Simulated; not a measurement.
**Hf3Br2: single-point calculation**

Hf3Br2 (Pm-3m, 5 atoms in the cell), computed with DFT PBE, scalar-relativistic, plane waves, PAW, no spin polarisation.

The structure was made by a generator, so it may or may not be a known phase. Figures and captions count atoms from 1; the log counts them from 0 in places.

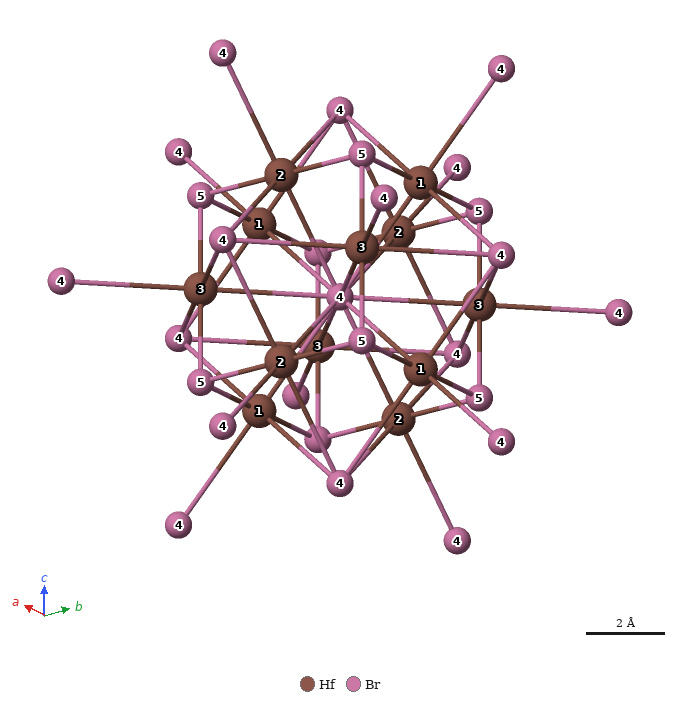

*The input geometry (ball-and-stick view of the cell of the calculation, seen at an oblique angle; bonded neighbours outside the cell are drawn too; atoms are numbered from 1 in the order of the input). An atom can appear more than once, as a periodic image.*

## The input
```yaml
crystal:
  lattice:
    - [5.13488264, 0.0, 0.0]
    - [0.0, 5.13488264, 0.0]
    - [0.0, 0.0, 5.13488264]
  atoms:
    - { symbol: Hf, position: [0.5, 0.0, 0.0] }
    - { symbol: Hf, position: [0.0, 0.5, 0.0] }
    - { symbol: Hf, position: [0.0, 0.0, 0.5] }
    - { symbol: Br, position: [0.5, 0.5, 0.5] }
    - { symbol: Br, position: [0.0, 0.0, 0.0] }
basis:
  ecutwfc: 420
kpoints:
  mp_grid: { grid: [4, 4, 4] }
hamiltonian:
  xc: pbe
scf:
  occupations: { method: gaussian, width: 0.1 }
  lower_state_search: "off"
output:
  forces: true
  stress: true
  eigenvalues: true
```

Run as:
```bash
dft run input.yaml --threads 1 --pin off --max-ram 2560MiB --backend cpu --events-out ev --progress --plain --runs-dir out
```

## The program's output
```
Engine: dft, x86_64-unknown-linux-gnu
Pseudopotentials: kind: paw
Pseudopotential: Hf, paw, valence charge 26, recommended cutoff 420 eV (normal), Hf.paw
Pseudopotential: Br, paw, valence charge 7, recommended cutoff 420 eV (normal), Br.paw
Functional definition: PBE
  parameter kappa = 0.804
  parameter beta = 0.06672455060314922
  exchange = pbe_x(kappa = kappa, mu = beta*pi^2/3)
  correlation = pbe_c(beta = beta)
Crystal: 5 atoms, lattice volume = 135.392 Å³
Basis set: ecut = 420 eV, 2601 PW (Γ), exchange–correlation on 72×72×72 points (8 copies of the dense FFT grid, shifted against one another)
Bands: 56, of which v1, the nominal top of the filled ones, is band 46 counted from 1 (45 counted from 0)
Symmetry: 48 space group operations
Space group: Pm-3m (ITA 221), of the structure as read, at distance tolerance 5.1e-5 Å
k-points: 10 of 64
Non-local potential: Hf, projectors of the file, l = 0: 3, l = 1: 2, l = 2: 2, l = 3: 3
Non-local potential: Br, projectors of the file, l = 0: 2, l = 1: 2, l = 2: 2
PAW form: soft (Blöchl's): semilocal exchange-correlation on the pseudo side does not see the compensation charge
PAW one-centre angular grid: Hf, 590 points (default); XC on 64 Gauss nodes
PAW one-centre angular grid: Br, 110 points (default); XC on 64 Gauss nodes
Initial density: superposition of atomic densities (neutral atoms: chi_scale 0, normalization atom), corrected by the library's trained network
Initial wavefunctions: pseudopotential atomic-orbital guess
Functional: x = pbe(κ = 0.804, μ = 0.2195149727645171), c = pbe(β = 0.06672455060314922)
SCF iter   1: F=—  HF=-52725.507706 eV  |F-HF|=—  |Δ(HF+E_count)|=         —  Δρ=5.55e-3  dr2=6.32e-2  ethr=1.77e-3  ⟨swp⟩=6.2  Hψ=1891  notcnv=0
preconditioner: auto → Kerker (q_TF=auto, 2.558 Å⁻¹)  [metal: Δε(μ)=0.069 eV  Ē_g=11.916 eV  σ=0.100 eV  W_gap=0.35  n_scr=32 (ndim 8)  ℏωp=26.3 eV  f_vac=0.000  D(μ)=7.03/eV (n_scr^D=80)]
SCF iter   2: F=—  HF=-52725.504594 eV  |F-HF|=—  |Δ(HF+E_count)|=   3.11e-3  Δρ=3.60e-3  dr2=2.82e-2  ethr=6.86e-5  ⟨swp⟩=2.0  Hψ=695  notcnv=0
SCF iter   3: F=—  HF=-52725.502977 eV  |F-HF|=—  |Δ(HF+E_count)|=   1.62e-3  Δρ=8.32e-4  dr2=1.41e-3  ethr=3.06e-5  ⟨swp⟩=2.0  Hψ=659  notcnv=0
SCF iter   4: F=—  HF=-52725.502589 eV  |F-HF|=—  |Δ(HF+E_count)|=   3.88e-4  Δρ=6.65e-4  dr2=7.21e-4  ethr=1.54e-6  ⟨swp⟩=2.7  Hψ=1013  notcnv=0
SCF iter   5: F=—  HF=-52725.502356 eV  |F-HF|=—  |Δ(HF+E_count)|=   2.33e-4  Δρ=2.45e-4  dr2=8.87e-5  ethr=7.83e-7  ⟨swp⟩=2.0  Hψ=857  notcnv=0
SCF iter   6: F=—  HF=-52725.502416 eV  |F-HF|=—  |Δ(HF+E_count)|=   5.98e-5  Δρ=6.42e-5  dr2=4.69e-6  ethr=9.65e-8  ⟨swp⟩=2.0  Hψ=1001  notcnv=0
SCF iter   7: F=—  HF=-52725.502418 eV  |F-HF|=—  |Δ(HF+E_count)|=   2.16e-6  Δρ=2.34e-5  dr2=6.14e-7  ethr=5.10e-9  ⟨swp⟩=2.0  Hψ=843  notcnv=0
SCF iter   8: F=—  HF=-52725.502418 eV  |F-HF|=—  |Δ(HF+E_count)|=   8.84e-8  Δρ=5.09e-6  dr2=4.30e-8  ethr=1.09e-10  ⟨swp⟩=10.3  Hψ=2784  notcnv=0
SCF iter   9: F=-52725.502418 eV  HF=-52725.502418 eV  |F-HF|=1.08e-9  |Δ(HF+E_count)|=   9.88e-9  Δρ=1.56e-6  dr2=4.27e-9  ethr=4.67e-11  ⟨swp⟩=4.4  Hψ=1795  notcnv=0
SCF 1 converged in 9 iterations: F = -52725.502418 eV  dr2 = 4.27e-9
  greatest PAW one-centre occupation: 0.998 electrons in one spin orbital (limit 2), on the Hf atom at site 2 (counted from 0), in its partial waves of l = 3
```

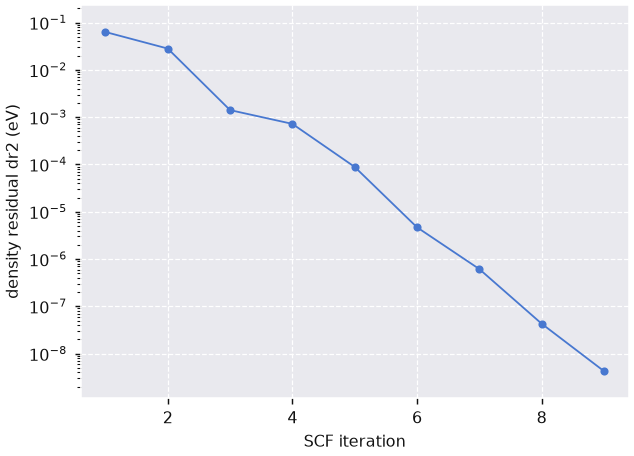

*Convergence of the self-consistent field: density residual dr2 against the SCF iteration.*

The residual falls at every step.

```
SCF converged after 9 iterations
Free energy (F): -52725.502418 eV
Harris-Foulkes:  -52725.502418 eV  (|F-HF|=1.08e-9)
Internal energy: -52725.469636 eV  (E = F + TS)
E sigma→0 (E₀):  -52725.486027 eV
Entropy (-TS):   -0.032782 eV (-6.556 meV/atom)
Fermi energy:    12.462118 eV
--- Per-component energies (eV) ---
  E_band       = -496.884714
  E_kinetic    = 1527.387918
  E_local      = -20401.216003  (includes V_loc(G=0)·N_el)
  E_nonlocal   = -3595.135079
  E_hartree    = 9354.330060
  E_xc         = -1420.207831
  E_vxc        = -994.867293  (∫ρ·V_xc dr)
  E_paw        = -25270.944734  (= ΣΔE_a)
  E_vpaw       = 4258.287957  (= ΣTr[D̂ρ^β])
  E_aug_tail   = -0.000004  (compensation charges beyond the density's cutoff)
  E_ewald      = -12919.683965
  E_smearing   = -0.032782  (= −TS)
  E_closure    = 0.000000  (closes the sum)
  Σ components = -52725.502418   (vs F -52725.502418, Δ=0.00e0)
--- Forces (eV/Å), atoms counted from 1 ---
  atom   1  Hf    -0.00000000    -0.00000000     0.00000000
  atom   2  Hf     0.00000000    -0.00000000     0.00000000
  atom   3  Hf     0.00000000    -0.00000000     0.00000000
  atom   4  Br     0.00000000     0.00000000     0.00000000
  atom   5  Br    -0.00000000     0.00000000     0.00000000
  max |Σ_I F_I| component: 1.06e-28 eV/Å
--- Stress (GPa, compression-positive) ---
       -4.231832       0.000000       0.000000
        0.000000      -4.231832       0.000000
        0.000000       0.000000      -4.231832
  P = ⅓ Tr σ = -4.2318 GPa (-42.318 kbar)
--- Band table (eV; the first three rows and the last of 10) ---
  k-point 0: bands = ["-50.5368", "-50.5273", "-50.5273", "-19.3150", "-19.3150", "-19.3150", "-19.1182", "-19.1182", "-19.1182", "-19.1064", "-19.1064", "-19.1064", "-7.0577", "-3.1983", "-0.5618", "-0.5618", "-0.5618", "-0.5569", "-0.5569", "-0.5569", "-0.5252", "-0.5252", "-0.5252", "-0.5022", "-0.4873", "-0.4873", "-0.4873", "-0.4862", "-0.4862", "-0.4852", "-0.4852", "-0.4852", "-0.4734", "-0.4734", "-0.4734", "5.6018", "5.6018", "5.6018", "8.7035", "8.7035", "8.7035", "9.2017", "10.5287", "10.5287", "10.5287", "10.9040", "10.9040", "13.1021", "13.1021", "14.0692", "14.0692", "14.0692", "15.7627", "15.9970", "16.0378", "16.0378"]
  k-point 1: bands = ["-50.5356", "-50.5285", "-50.5273", "-19.3102", "-19.3077", "-19.3077", "-19.1228", "-19.1219", "-19.1219", "-19.1187", "-19.1100", "-19.1100", "-6.9155", "-3.1858", "-0.5614", "-0.5610", "-0.5610", "-0.5575", "-0.5575", "-0.5569", "-0.5225", "-0.5225", "-0.5130", "-0.5002", "-0.4884", "-0.4870", "-0.4870", "-0.4863", "-0.4857", "-0.4848", "-0.4848", "-0.4841", "-0.4756", "-0.4752", "-0.4752", "4.6522", "5.5064", "5.5064", "7.8027", "8.5248", "8.5248", "10.2909", "10.6306", "11.2146", "11.2146", "11.3607", "11.6134", "13.0957", "13.7877", "13.9192", "14.3523", "14.3523", "14.8198", "15.0409", "15.1104", "15.1104"]
  k-point 2: bands = ["-50.5336", "-50.5305", "-50.5273", "-19.3044", "-19.2998", "-19.2998", "-19.1401", "-19.1280", "-19.1280", "-19.1192", "-19.1117", "-19.1117", "-6.7657", "-3.1735", "-0.5611", "-0.5592", "-0.5592", "-0.5590", "-0.5590", "-0.5568", "-0.5198", "-0.5198", "-0.4999", "-0.4970", "-0.4918", "-0.4867", "-0.4867", "-0.4863", "-0.4836", "-0.4836", "-0.4825", "-0.4804", "-0.4793", "-0.4777", "-0.4777", "3.8872", "5.4165", "5.4165", "7.3766", "8.3996", "8.3996", "10.7466", "11.1536", "12.1039", "12.1039", "12.2437", "12.3175", "12.8030", "13.2453", "13.5072", "13.8656", "14.1265", "14.1265", "14.7363", "14.7363", "14.8260"]
  k-point 9: bands = ["-50.5304", "-50.5304", "-50.5304", "-19.5140", "-19.1945", "-19.1945", "-19.1835", "-19.1835", "-19.1835", "-19.0740", "-19.0740", "-19.0740", "-6.1770", "-3.1542", "-0.5621", "-0.5621", "-0.5621", "-0.5562", "-0.5562", "-0.5562", "-0.4987", "-0.4987", "-0.4987", "-0.4932", "-0.4932", "-0.4883", "-0.4883", "-0.4883", "-0.4863", "-0.4863", "-0.4715", "-0.4715", "-0.4715", "-0.4679", "-0.4479", "3.5823", "3.5823", "3.5823", "8.1737", "8.1737", "8.1737", "11.7271", "11.7271", "11.7271", "12.2084", "12.8370", "12.8370", "12.8370", "14.7001", "14.7001", "14.7366", "14.7366", "14.7366", "15.7802", "15.7802", "15.7802"]
```

## Key numbers

| quantity | value |
| --- | --- |
| outcome | converged |
| space group (tolerance 0.01 Å) | Pm-3m (221) |
| electrons treated | 92 |
| free energy | −52725.5024 eV |
| Fermi energy | 12.462 eV |
| gap on the k-point mesh | none (metallic) |
| pressure | −4.23 GPa |
| largest force (length of the vector) | under 0.001 eV/Å |
| hardware | 1 thread of Intel Xeon (Granite Rapids), 32 GiB of memory available, shared host |
| wall time | 2.8 s |
| peak memory | 0.45 GiB |

## Notes

Spin–orbit coupling is left out, which matters for Hf.
